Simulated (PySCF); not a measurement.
# NMR shielding calculation, with input and output: C$_{2}$H$_{10}$AlBO (charge +4)

C$_{2}$H$_{10}$AlBO, charge +4, computed with GIAO revPBE/pcSseg-1 NMR shielding, non-relativistic, gas phase (PySCF 2.14.0).

The run did not end well. The geometry comes from this level: GFN2-xTB.

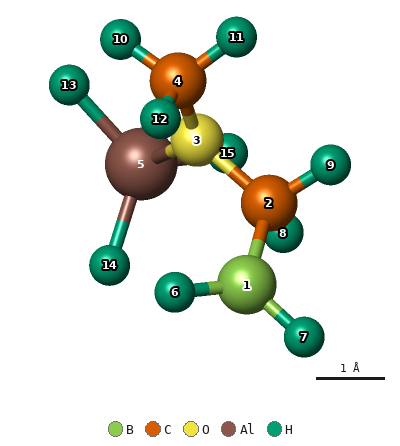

The input geometry (ball-and-stick view, seen at a tilt; atoms are numbered from 1 in the order of the input). Sticks mark near contacts. Bond lengths as drawn: Al–H 1.57 to 1.58 Å, Al–O 1.86 Å, B–C 1.56 Å, B–H 1.17 Å, C–H 1.09 to 1.10 Å and C–O 1.41 to 1.43 Å.

**The input**
```
{"job": {"kind": "nmr", "xc": "revPBE", "basis": "pcSseg-1", "pop": true, "scf": {"max_cycle": 75}}, "charge": 4, "multiplicity": 1}
B     -1.789840    -0.415901    -0.911518
C     -0.435870    -0.924803    -0.315204
O      0.377710     0.046038     0.350135
C     -0.083693     0.420828     1.624498
Al     1.732670     0.667011    -0.766968
H     -2.111810     0.698901    -0.800371
H     -2.466205    -1.188058    -1.464674
H      0.183088    -1.237264    -1.171880
H     -0.518785    -1.814279     0.323860
H      0.598623     1.188729     1.986466
H     -0.069662    -0.436447     2.305661
H     -1.098873     0.822569     1.569672
H      2.377713     1.668308     0.262983
H      0.860167     1.233411    -1.959193
H      2.440352    -0.721054    -1.055381
```

The first line tells a small driver script what to run in PySCF; the rest is the geometry in Å.

Machine: 1 CPU thread, shared host.

Command:
```bash
OMP_NUM_THREADS=1 python <driver script> task.json out
```

**The program's output**
```
final grid: 110448 points
cycle   1  E = -421.3751031763  dE =  3.230e+00  |g| = 7.099e-01  |ddm| = 3.200e+00
cycle   2  E = -415.7978955128  dE =  5.577e+00  |g| = 2.807e+00  |ddm| = 4.734e+00
cycle   3  E = -420.5038747204  dE = -4.706e+00  |g| = 1.183e+00  |ddm| = 3.922e+00
cycle   4  E = -419.6943743849  dE =  8.095e-01  |g| = 1.675e+00  |ddm| = 1.821e+00
cycle   5  E = -421.2750663504  dE = -1.581e+00  |g| = 8.504e-01  |ddm| = 1.833e+00
cycle   6  E = -421.6563455231  dE = -3.813e-01  |g| = 4.784e-01  |ddm| = 1.544e+00
cycle   7  E = -421.2537323880  dE =  4.026e-01  |g| = 8.052e-01  |ddm| = 1.555e+00
cycle   8  E = -421.6591769104  dE = -4.054e-01  |g| = 4.914e-01  |ddm| = 1.291e+00
cycle   9  E = -421.2868093981  dE =  3.724e-01  |g| = 7.501e-01  |ddm| = 1.510e+00
cycle  10  E = -421.5701540196  dE = -2.833e-01  |g| = 5.881e-01  |ddm| = 1.630e+00
[... 55 cycles left out ...]
cycle  66  E = -421.6266644360  dE = -3.634e-01  |g| = 5.431e-01  |ddm| = 1.533e+00
cycle  67  E = -421.0908852152  dE =  5.358e-01  |g| = 9.014e-01  |ddm| = 1.495e+00
cycle  68  E = -421.0681769726  dE =  2.271e-02  |g| = 8.529e-01  |ddm| = 3.823e-01
cycle  69  E = -421.2553284023  dE = -1.872e-01  |g| = 7.661e-01  |ddm| = 3.924e-01
cycle  70  E = -421.4245656346  dE = -1.692e-01  |g| = 6.251e-01  |ddm| = 8.921e-01
cycle  71  E = -421.4208972697  dE =  3.668e-03  |g| = 6.290e-01  |ddm| = 4.916e-01
cycle  72  E = -420.9805795025  dE =  4.403e-01  |g| = 9.971e-01  |ddm| = 1.836e+00
cycle  73  E = -421.5749405849  dE = -5.944e-01  |g| = 4.881e-01  |ddm| = 1.247e+00
cycle  74  E = -421.6473036162  dE = -7.236e-02  |g| = 4.892e-01  |ddm| = 7.932e-01
cycle  75  E = -421.6109140454  dE =  3.639e-02  |g| = 5.736e-01  |ddm| = 1.523e+00
SCF not converged, last energy = -421.6109140454
```

**What the run reported**

- outcome: not converged
- total energy: −421.610914 hartree
- HOMO: −29.90 eV
- LUMO: −29.31 eV
- wall time: 93 s
- peak memory: 0.5 GiB

**Diagnosis**

Some settings of this run were drawn to be unusual or wrong. The run did not converge. At least one of its steps failed, so the values that rest on that step are not results.

Hardware used: one thread of Intel Xeon Platinum 8375C. The machine was shared with other jobs.
